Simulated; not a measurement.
**Molecular dynamics of C4H5F3**

- system: C4H5F3, SMILES FCC=CC(F)F
- method: RKS PBE, rpa/def2-SVP

The geometry comes from this level: PBE0-D4/def2-TZVP.

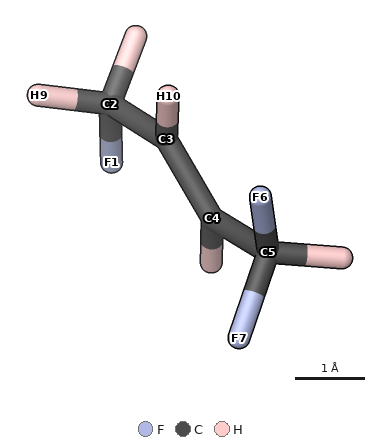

The input geometry (stick view, seen at a tilt; atoms are numbered from 1 in the order of the input). Bond lengths as drawn: C–C 1.32 to 1.49 Å, C–F 1.36 to 1.38 Å and C–H 1.08 to 1.10 Å.

## Input
```yaml
crystal:
  periodic: [false, false, false]
  atoms:
    - {symbol: F, position_ang: [0.925964, -2.278753, 0.454441]}
    - {symbol: C, position_ang: [0.348362, -1.389203, 1.330395]}
    - {symbol: C, position_ang: [-0.086417, -0.143337, 0.651979]}
    - {symbol: C, position_ang: [0.067131, 0.097465, -0.639189]}
    - {symbol: C, position_ang: [-0.379399, 1.354651, -1.297211]}
    - {symbol: F, position_ang: [-0.857198, 2.251883, -0.399187]}
    - {symbol: F, position_ang: [0.671760, 1.941093, -1.936187]}
    - {symbol: H, position_ang: [-0.507136, -1.885791, 1.804075]}
    - {symbol: H, position_ang: [1.079960, -1.159985, 2.114576]}
    - {symbol: H, position_ang: [-0.555869, 0.598287, 1.292394]}
    - {symbol: H, position_ang: [0.531123, -0.632013, -1.294024]}
    - {symbol: H, position_ang: [-1.161281, 1.190605, -2.048064]}
basis:
  gaussian: {orbitals: def2-SVP}
hamiltonian: {xc: {name: PBE}}
correlation: {method: rpa}
md: {timestep: 1 fs, n_steps: 30, ensemble: nvt_langevin, temperature: 500, initial_velocities: maxwell_boltzmann, friction: 0.01, seed: 840}
```

Run as:
```bash
dft run in.yaml --threads 4 --pin off --events-out ev --progress --plain --max-ram 11315MiB
```

## Output
```
Error: forces are implemented only for Hartree–Fock and Kohn–Sham states of molecules, for MP2, coupled cluster and FCI on these and for active spaces without a correction or with SC-NEVPT2: ask for no forces
```

## Outcome

| quantity | value |
| --- | --- |
| outcome | refused by the program |
| hardware | 4 threads of Arm Neoverse V1, 23 GiB of memory available, shared host |

## What went wrong

The program refused the input: “forces are implemented only for Hartree–Fock and Kohn–Sham states of molecules, for MP2, coupled cluster and FCI on these and for active spaces without a correction or with SC-NEVPT2: ask for no forces”

Timing: the run behind this (12 atoms in its input) lasted 0.05 s of wall time on 4 threads of Arm Neoverse V1. The machine was shared, so the time is rough. The program was a development build.
